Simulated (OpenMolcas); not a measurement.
**ZnH2S (SMILES [SH][ZnH]): CPF/Ahlrichs_VDZ**

What is the energy difference between two shapes of ZnH2S at CPF/Ahlrichs_VDZ? 

Program for the calculation: OpenMolcas 26.06.

3 further runs of the same task are left out: 3 set aside as unsound or not needed.

## (1) The molecule

The species is ZnH2S (4 atoms), meant as a singlet with charge 0. As SMILES, `[SH][ZnH]`. Geometry: relaxed at PBE0-D4/def2-TZVP.

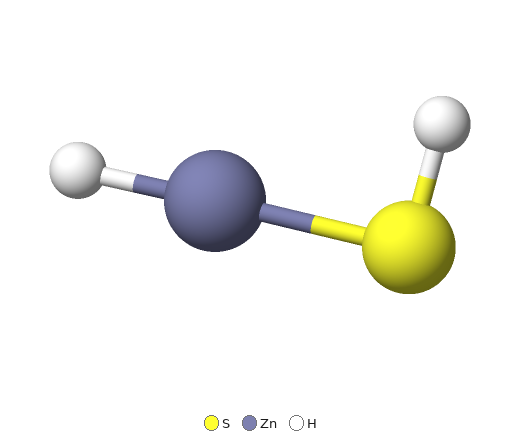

The structure, seen from a chosen angle (sulfur yellow, zinc blue, hydrogen white).

## (2) The energy at CPF/Ahlrichs_VDZ

job.inp reads:

```
* H2SZn CPF

&GATEWAY
 Coord
 4
 angstrom
 S       -0.078900      -1.468800       0.308900
 Zn      -0.340600       0.563600      -0.412000
 H        1.019100      -1.144800       1.014800
 H       -0.544000       1.989700      -0.932000
 Basis = Ahlrichs_VDZ
 Group = NoSym

&SEWARD

&SCF
 PrOrbitals = 1 2

&MOTRA
 Frozen = 10

&GUGA
 Electrons = 28
 Spin = 1
 Inactive = 14
 Active = 0
 CIAll = 1

&CPF
 CPF
```

The run is started by

```
$ export MOLCAS_MEM=1860
$ pymolcas job.inp > job.log
```

The log of the run:

```text
--- Start Module: gateway ---

                                              &GATEWAY

                       available to each process: 1.9 GB of memory, 1 thread

++    Symmetry information:
      ---------------------

                    Character Table for C1

                             E
                    a        1  x, y, xy, Rz, z, xz, Ry, yz, Rx, I
--

++    Basis set information:
      ----------------------

      Basis set label: S.AHLRICHS_VDZ.........

      Electronic valence basis set:
      ------------------
      Associated Effective Charge  16.000000 au
      Associated Actual Charge     16.000000 au
      Nuclear Model: Point charge

      Shell  nPrim  nBasis  Cartesian Spherical Contaminant
         s      10       4        X
         p       7       3        X

      Basis set label: ZN.AHLRICHS_VDZ.........

      Electronic valence basis set:
      ------------------
      Associated Effective Charge  30.000000 au
      Associated Actual Charge     30.000000 au
      Nuclear Model: Point charge

      Shell  nPrim  nBasis  Cartesian Spherical Contaminant
         s      14       5        X
         p       8       2        X
         d       5       2                 X

      Basis set label: H.AHLRICHS_VDZ.........

      Electronic valence basis set:
      ------------------
      Associated Effective Charge   1.000000 au
      Associated Actual Charge      1.000000 au
      Nuclear Model: Point charge

      Shell  nPrim  nBasis  Cartesian Spherical Contaminant
         s       4       2        X
--

++    Molecular structure info:
      -------------------------

                    ************************************************
                    **** Cartesian Coordinates / bohr, angstrom ****
                    ************************************************

     Center  Label                x              y              z                     x              y              z
        1      S1              -0.149099      -2.775630       0.583736             -0.078900      -1.468800       0.308900
        2      ZN2             -0.643641       1.065050      -0.778567             -0.340600       0.563600      -0.412000
        3      H3               1.925820      -2.163358       1.917694              1.019100      -1.144800       1.014800
        4      H4              -1.028011       3.759988      -1.761225             -0.544000       1.989700      -0.932000

                    ***************************************
                    *    InterNuclear Distances / bohr    *
                    ***************************************

               1 S1            2 ZN2           3 H3            4 H4
    1 S1       0.000000
    2 ZN2      4.105029        0.000000
    3 H3       2.541576        4.928952        0.000000
    4 H4       6.998973        2.894141        7.572687        0.000000

                    *******************************************
                    *    InterNuclear Distances / angstrom    *
                    *******************************************

               1 S1            2 ZN2           3 H3            4 H4
    1 S1       0.000000
    2 ZN2      2.172288        0.000000
    3 H3       1.344944        2.608289        0.000000
    4 H4       3.703697        1.531513        4.007294        0.000000
--

            Nuclear Potential Energy            142.09542336 au

--- Stop Module: gateway /rc=_RC_ALL_IS_WELL_ ---

--- Start Module: seward ---

                                              &SEWARD

                       available to each process: 1.9 GB of memory, 1 thread

               SEWARD will generate:
                  Multipole Moment integrals up to order  2
                  Kinetic Energy integrals
                  Nuclear Attraction integrals (point charge)
                  One-Electron Hamiltonian integrals
                  Velocity integrals
                  Orbital angular momentum around ( -0.4597  -0.1945  -0.3161 )
                  Velocity quadrupole around ( -0.4597  -0.1945  -0.3161 )
                  Two-Electron Repulsion integrals

                   Integrals are discarded if absolute value <: 1.00E-14
                   Integral cutoff threshold is set to       <: 1.00E-16

            Nuclear Potential Energy            142.09542336 au

      Basis set specifications :
      Symmetry species         a
      Basis functions           38

--- Stop Module: seward /rc=_RC_ALL_IS_WELL_ ---

--- Start Module: scf ---

                                                &SCF

                       available to each process: 1.9 GB of memory, 1 thread

++    Input section:
      --------------

      Header of the integral files:

      Cartesian coordinates in angstrom:
      -----------------------------------------------------
      No.  Label        X            Y            Z
      -----------------------------------------------------
       1   S1        -0.07890000  -1.46880000   0.30890000
       2   ZN2       -0.34060000   0.56360000  -0.41200000
       3   H3         1.01910000  -1.14480000   1.01480000
       4   H4        -0.54400000   1.98970000  -0.93200000
      -----------------------------------------------------
      Nuclear repulsion energy =  142.09542336
--

++    Orbital specifications:
      -----------------------

      Symmetry species               1
                                     a
      Frozen orbitals                0
      Occupied orbitals             24
      Secondary orbitals            14
      Deleted orbitals               0
      Total number of orbitals      38
      Number of basis functions     38
--

[... 25 lines left out ...]
++ Convergence information
                                   SCF        iterations: Energy and convergence statistics
[... 17 lines left out ...]
       Convergence after  10 Iterations
[... 3 lines left out ...]
 *                                             SCF/KS-DFT Program, Final results                                             *
 *                                                       Final Results                                                       *
[... 77 lines left out ...]
      Dipole Moment (debye):
[... 19 lines left out ...]
      *** WARNING: Default frozen orbitals is overwritten by user input.
[... 16 lines left out ...]
      Nuclear repulsion energy =  142.09542336
[... 102 lines left out ...]
      Nuclear repulsion energy =  142.09542336
[... 3 lines left out ...]
      ONE-ELECTRON BASIS:
      ----------------------------

      Symmetry species                                   1

      Orbitals pre-frozen in MOTRA              10      10
      Orbitals used by this program             28      28
      Pre-deleted in MOTRA                       0       0
      Sum: No. of basis functions               38      38

      ORBITAL SPECIFICATION:
      -------------------------------

      Orbitals frozen here                       0       0
      Inactive orbitals                         14      14
      Active orbitals                            0       0
      Additional valence orbitals                0       0
      Virtual orbitals                          14      14
      Orbitals deleted here                      0       0
      Sum: Total no. of orbitals                28      28

      WAVE FUNCTION SPECIFICATION:
      ----------------------------

      Number of electrons in CI                 28
      Internal orbitals in CI                   14
      External orbitals in CI                   14
      Number of irreps                           1
      Spin quantum number                      0.0
      State symmetry                             1

      REFERENCE STATE:
      ------------------------------

      Number of reference states                 1
      One closed shell reference state

      OPTIONS:
      --------

      Print parameter                            5
      Pulay diagonalization
      First order interacting space

      INTERNAL CONFIGURATIONS

      NUMBER OF VALENCE STATES               1
      NUMBER OF DOUBLET COUPLED SINGLES     14
      NUMBER OF TRIPLET COUPLED DOUBLES     91
      NUMBER OF SINGLET COUPLED DOUBLES    105

      FULL-SPACE CONFIGURATIONS (FORMAL)

      NUMBER OF VALENCE STATES               1
      NUMBER OF DOUBLET COUPLED SINGLES    196
      NUMBER OF TRIPLET COUPLED DOUBLES   8281
      NUMBER OF SINGLET COUPLED DOUBLES  11025

      FULL-SPACE CONFIGURATIONS (REAL)

      NUMBER OF VALENCE STATES               1
      NUMBER OF DOUBLET COUPLED SINGLES    196
      NUMBER OF TRIPLET COUPLED DOUBLES   8281
      NUMBER OF SINGLET COUPLED DOUBLES  11025

      FORMAL NUMBER OF CONFIGURATIONS   19503
        REAL NUMBER OF CONFIGURATIONS   19503
  NUMBER OF TWO-ELECTRON INTEGRALS:                82621

      STATISTICS FOR INTEGRALS, FIRST ENTRY 10**3-10**4

               0         0         0        36       494
            3685     13178     19218      7101      2880
           10912     18041      6122         0         0
               0         0         0         0         0

      REFERENCE ENERGY    -2176.06414239
  ITER      TOTAL ENERGY          CORR ENERGY           DECREASE
   1       -2176.06414239           0.00000000       -2176.06414239
   2       -2176.25653683          -0.19239444          -0.19239444
   3       -2176.27674641          -0.21260401          -0.02020958
[... 5 lines of this table left out ...]
   9       -2176.28431564          -0.22017324          -0.00000064

     CALCULATION CONVERGED

     FINAL CPF ENERGY        -2176.28431564
     FINAL CORRELATION ENERGY   -0.22017324  REFERENCE ENERGY   -2176.06414239
     SUM OF SQUARED CPX(BAR)    0.0829

     FIRST ORDER RELATIVISTIC CORRECTIONS
     MASS-VELOCITY               0.00000000
     1-EL DARWIN CONTACT         0.00000000
     TOTAL REL. CORRECTION       0.00000000
     TOTAL REL. ENERGY       -2176.28431564

      PRINTOUT OF CI-COEFFICIENTS LARGER THAN      0.05

      WAVE FUNCTION NOT NORMALIZED

      CONFIGURATION      1   COEFFICIENT  1.000000   REFERENCE

      ORBITALS       0  0  1  2  3  4  5  6  7  8  9 10 11 12 13 14
      OCCUPATION     0  0  2  2  2  2  2  2  2  2  2  2  2  2  2  2
      SPIN-COUPLING  0  0  3  3  3  3  3  3  3  3  3  3  3  3  3  3
      SYMMETRY       0  0  1  1  1  1  1  1  1  1  1  1  1  1  1  1

++    Molecular orbitals:
      -------------------

      Title:  CPF natural orbitals

      Molecular orbitals for symmetry species 1: a

          Orbital            1         2         3         4         5         6         7         8         9        10
          Occ. No.          2.0000    2.0000    2.0000    2.0000    2.0000    2.0000    2.0000    2.0000    2.0000    2.0000

        1 S1     1s         0.0000    0.9943   -0.0000   -0.0000   -0.0000    0.0000    0.3075    0.0011    0.0047   -0.0000
[... 36 lines of this table left out ...]
       38 H4     *s        -0.0001   -0.0006    0.0001    0.0000   -0.0000   -0.0003   -0.0010   -0.0009    0.0009   -0.0000

          Orbital           11        12        13        14        15        16        17        18        19        20
          Occ. No.          1.9998    1.9998    1.9997    1.9996    1.9911    1.9907    1.9907    1.9907    1.9901    1.9888

        1 S1     1s         0.0000    0.0000    0.0004   -0.0002    0.0000    0.0000    0.0025    0.0130    0.0754    0.0000
[... 36 lines of this table left out ...]
       38 H4     *s        -0.0000    0.0001    0.0023    0.0015   -0.0000    0.0000   -0.0005   -0.0047   -0.0160   -0.0000

          Orbital           21        22        23        24        25        26        27        28        29        30
          Occ. No.          1.9884    1.9849    1.9662    1.9628    0.0422    0.0324    0.0105    0.0099    0.0098    0.0093

        1 S1     1s        -0.0106    0.0132    0.0001    0.0061   -0.0100    0.0254    0.0000   -0.0444   -0.0179    0.0006
[... 36 lines of this table left out ...]
       38 H4     *s        -0.0089    0.0074    0.2712    0.3559    0.0114    0.0483   -0.0002    0.7377   -0.1882   -0.0944

          Orbital           31        32        33        34        35        36        37        38
          Occ. No.          0.0093    0.0086    0.0084    0.0076    0.0043    0.0027    0.0009    0.0006

        1 S1     1s         0.0000   -0.0496   -0.0000    0.0086   -0.0189    0.0093   -0.0122   -0.0085
[... 36 lines of this table left out ...]
       38 H4     *s        -0.0002   -0.4601   -0.0000   -0.3820   -0.0777    1.0430   -0.1393   -1.4027
--

++    Molecular charges:
      ------------------

      Mulliken charges per centre and basis function type
      ---------------------------------------------------

                S1      ZN2     H3      H4
      1s       1.9995  2.0000  0.7466  0.7138
      2s       1.9914  1.9999  0.0000  0.0000
      2px      1.9790  2.0000  0.0000  0.0000
[... 23 lines of this table left out ...]
      N-E     -0.6884  1.0528  0.0664 -0.4308

      Total electronic charge=   48.000000

      Total            charge=    0.000000
--

++    Molecular properties:
      ---------------------

      Dipole Moment (debye):
      Origin of the operator (angstrom)=   -0.2432   -0.1029   -0.1673
                   X=  6.5677E-01               Y=  2.8244E+00               Z= -2.6709E-01           Total=  2.9121E+00
      Quadrupole Moment (debye*angstrom):
      Origin of the operator (angstrom)=   -0.2432   -0.1029   -0.1673
                  XX= -2.6919E+01              XY=  8.7798E-01              XZ=  1.2585E+00              YY= -4.2130E+01
                  YZ=  4.0754E+00              ZZ= -2.9147E+01
      In traceless form (debye*angstrom)
                  XX=  8.7197E+00              XY=  1.3170E+00              XZ=  1.8878E+00              YY= -1.4098E+01
                  YZ=  6.1131E+00              ZZ=  5.3779E+00
--

--- Stop Module: cpf /rc=_RC_ALL_IS_WELL_ ---

.##################.
.# Happy landing! #.
.##################.

    Timing: Wall=2.15 User=1.67 System=0.46
```

It took 2.4 s on 1 thread of Arm Neoverse V1, shared host; peak memory 0.37 GiB.

(Part 1 of 2 ends here.)
